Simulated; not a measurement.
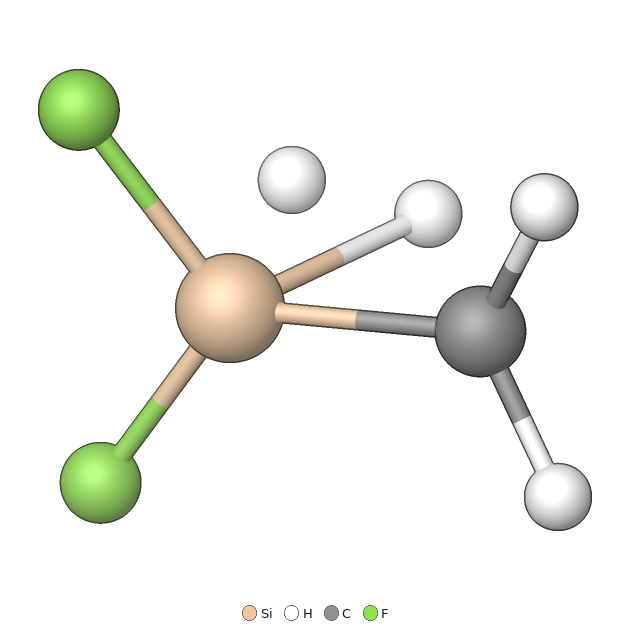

Starting geometry of the run.

Input file:

```yaml
crystal:
  periodic: [false, false, false]
  atoms:
    - {symbol: Si, position_ang: [-0.426375, 0.289673, 0.482460]}
    - {symbol: H, position_ang: [0.046054, -1.272455, 1.034856]}
    - {symbol: C, position_ang: [0.418024, 0.376168, -0.969777]}
    - {symbol: H, position_ang: [0.536093, -1.067107, 0.210146]}
    - {symbol: F, position_ang: [-0.071728, 0.947998, 1.770000]}
    - {symbol: F, position_ang: [-1.923476, -0.187703, 0.509253]}
    - {symbol: H, position_ang: [-0.064155, 0.098435, -1.942932]}
    - {symbol: H, position_ang: [1.341733, 1.010003, -0.978203]}
basis:
  gaussian: {orbitals: def2-SVP}
hamiltonian: {xc: {name: revPBE}, dispersion: d4}
saddle:
  f_tol: 0.02
  max_steps: 40
  mode_guess:
    - [-0.0637, 0.4090, -0.2879]
    - [0.1759, -0.1343, -0.1498]
    - [-0.0737, 0.2468, -0.1107]
    - [-0.1509, -0.3802, 0.6236]
    - [0.0194, -0.1323, -0.0117]
    - [0.0829, -0.0744, 0.0330]
    - [-0.0137, 0.0301, -0.0629]
    - [0.0239, 0.0352, -0.0336]
```

Command:

```sh
dft run in.yaml --threads 2 --pin off --events-out ev --progress --plain --max-ram 4352MiB
```

What the program printed (its end):

```
mean field -14401.90284899 eV, -529.2601677399 hartree, gradient 1.6e-5 eV, S^2 0.000000; 1 other end points of the search recorded, 0 dependent functions left out
the calculation of the forces begins
reference -14401.90288762 eV, -529.2601691597 hartree; 21, 21 occupied and 59, 59 virtual orbitals, 882 factors
saddle step  11: F+E_penalty+E_count = -14402.35841671 eV  max|allowed force component| = 7.159e-4 eV/Å  curvature = -11.9683 eV/Å² (error put at 0.0300; -11.9973 at half of saddle.amplitude)  mode residual = 4.03e-1 eV/Å²  Δτ_max = 0.0022 Å  (1 rotations, 38 force calls, 753 SCF iters)  order check (unasked): unresolved, curvature across the mode = +0.1213 eV/Å² (30 force calls)  cluster: 3 rotations left out, max|force component along them| = 2.936e-8 eV/Å
saddle search: converged; its order check could not tell the order of the point: after 26 rotations it read +0.121 eV/Å² across the mode with a residual of 9.85e-2 eV/Å², and holds the second-lowest curvature to +0.121 eV/Å² at the most. That shows no second curvature under the negative of saddle.curvature_tol, and does not show that there is none
Total energy: -14402.35845535 eV, -529.2769109650 hartree
Atom 0 at    -0.496639     0.297524     0.476723 Å, force    -0.000691     0.000716     0.000138 eV/Å
Atom 1 at     0.147671    -1.366328     1.035220 Å, force     0.000378    -0.000016    -0.000573 eV/Å
Atom 2 at     0.461585     0.335202    -0.981101 Å, force     0.000248    -0.000411    -0.000025 eV/Å
Atom 3 at     0.542758    -1.052499     0.162517 Å, force     0.000088    -0.000536     0.000419 eV/Å
Atom 4 at    -0.080151     1.037082     1.860021 Å, force    -0.000024     0.000043     0.000166 eV/Å
Atom 5 at    -2.049557    -0.170527     0.534476 Å, force     0.000108     0.000044    -0.000005 eV/Å
Atom 6 at    -0.025149     0.133789    -1.950763 Å, force    -0.000083     0.000069    -0.000100 eV/Å
Atom 7 at     1.355650     0.980769    -1.021291 Å, force    -0.000024     0.000091    -0.000021 eV/Å
Dipole moment:     0.091258    -0.023282    -0.114385 e Å
```

Self-consistency was reached.

Cost: the calculation behind this (8 atoms in its input) needed 29 s (wall time) on 2 threads of AMD EPYC 9R45. The host was shared with other jobs. The program was a development build.
